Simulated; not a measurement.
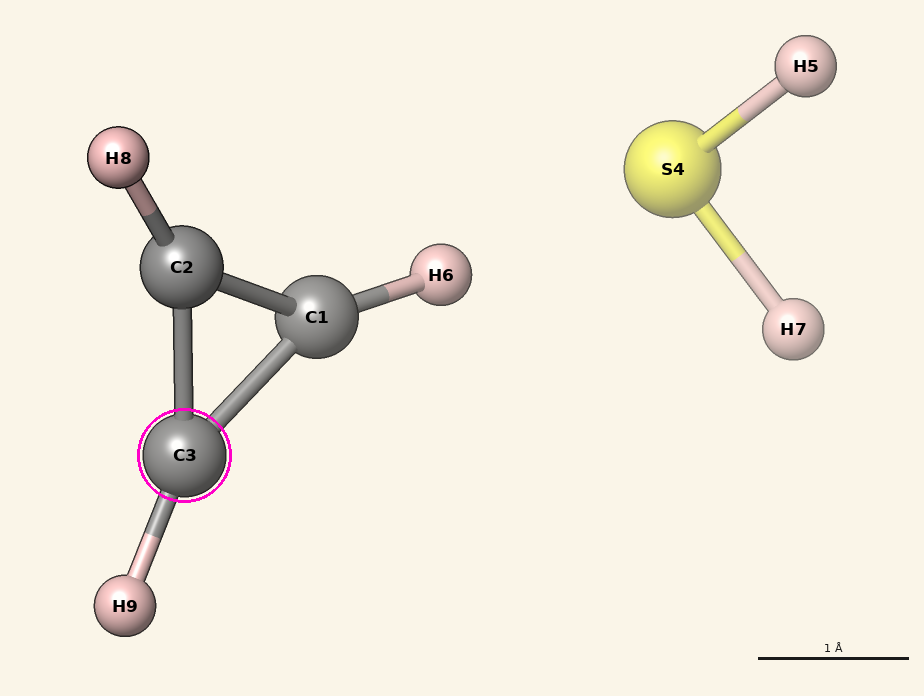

Orthographic view. Depth is shown by fading: the farther an atom, the more it takes the colour of the background. State: charge +1, singlet. The geometry was computed by an optimisation with PBE0-D4/def2-TZVP. No frequency run is at hand to confirm it as a minimum.

### Name the neighbours of the circled atom.

The circled atom is C3; it is bonded to C1, C2, H9.

### Of C1 and H6, which is nearer the viewer?

C1; the bond to H6 points away from the viewer, so it looks shorter than its 1.11 Å.

### Which atom is nearest the viewer?

H8, 2.0 Å in front of the mean position.

The PBE0-D4/def2-TZVP run behind this (9 atoms in its input) took 18 s of wall time on 2 threads of Intel Xeon 6975P-C. The host was shared with other jobs. The program was a development build.
